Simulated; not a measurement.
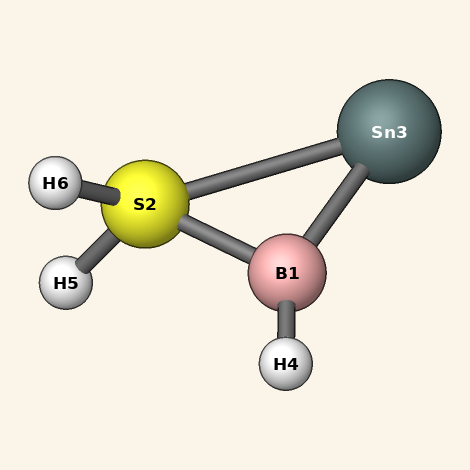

The questions are on Mulliken charges. The computed structure is the end point of a PBE-D4/def2-SVP optimisation. No frequency run is at hand to confirm it as a minimum. Properties computed with RKS PBE-D4/def2-SVP, core potentials on Sn.

### Which atom carries the highest charge (most positive or least negative)?

Sn3 (0.10 e).

### And the lowest?

B1 (−0.33 e).

Give the Mulliken charges atom by atom.

```csv
atom,value (e)
B1,−0.33
S2,0.06
Sn3,0.10
H4,0.03
H5,0.07
H6,0.07
```

Mulliken values depend strongly on the basis set and can even reverse the polarity of a bond.

The run behind this (6 atoms in its input) needed 13 s (wall time) on 2 threads of Arm Neoverse V2. The host was shared, so the time is rough. The program was a development build.
